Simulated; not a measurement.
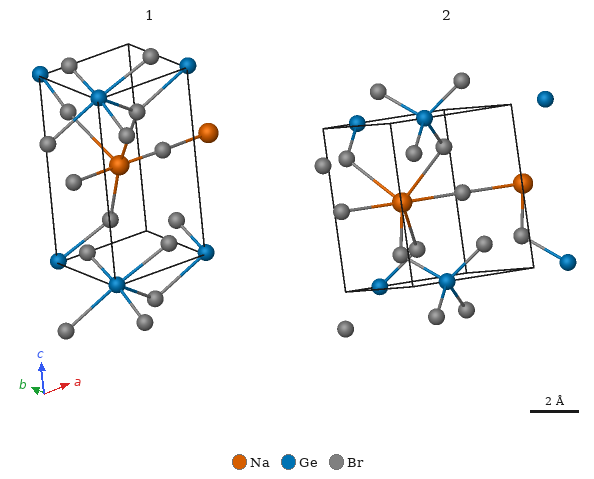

Two geometries of solid NaGeBr₅ (built on the AlCrF5-71 type type), drawn at one scale. One is the start of a relaxation, the other its converged end. The picture is a ball-and-stick view of the cell of the calculation, reduced to other axes, seen slightly off an axis. Lengths and directions refer to the drawn axes.

All numbers below come from DFT, PBEsol, plane waves, PAW. Settings: plane-wave cutoff 420 eV; k-point mesh 4 × 4 × 4; occupations fermi dirac; smearing width 0.05 eV; no spin polarisation; cell and atoms relaxed; force threshold 0.01 eV/Å; at most 120 steps.

Which geometry has the lower energy?

Answer. Structure 2 is the relaxed one. Case: shaken. After 35 accepted moves (41 points after the start) the energy has fallen by 538 meV per atom. Largest force component: 5.6 eV/Å at the start, 0.0051 eV/Å at the end. The pressure goes from 4.31 to 0.02 GPa. The line search rejected the trial steps at points 15, 17, 24, 37 of the run, counted from 0. At 2 points the geometry stayed and the basis and grid were re-selected for the new cell (energy shift of 6.3 meV per atom at most each time). The Ge atom moves most relative to the cell: 1.43 Å roughly along +a. Largest moves by element: Ge 1.43 Å, Br 1.17 Å, Na 1.13 Å. Cell: a 4.750 → 5.633 Å (+18.6 %), b 7.637 → 6.770 Å (−11.4 %), c 7.934 → 6.887 Å (−13.2 %), α 72.6° → 90.0°, β 73.3° → 89.7°, γ 72.3° → 89.7°. Volume +2.8 %. Near-neighbour distances that change, for instance: Br–Na 5.896 → 3.215 Å, Br–Ge 2.969 → 4.715 Å, Br–Br 4.608 → 3.285 Å, Br–Br 4.124 → 3.290 Å. New near contacts form, among them: Br–Na (5.90 → 3.22 Å). Among the angles between lasting bonds that change: Br–Ge–Br 173.2° → 110.5°, Br–Na–Br 166.9° → 131.4°, Br–Ge–Br 76.0° → 110.5°. The space group stays P1 (No. 1).

Time and hardware: the PBEsol relaxation behind this (7 atoms in its input) took 4 min of wall time on 4 threads of Arm Neoverse V2, with a peak memory of 0.75 GiB. Command: `dft run input.yaml --threads 4 --pin off --max-ram 4608MiB --backend cpu --events-out ev --progress --plain --runs-dir out`. The host was shared with other jobs. The program was a development build.
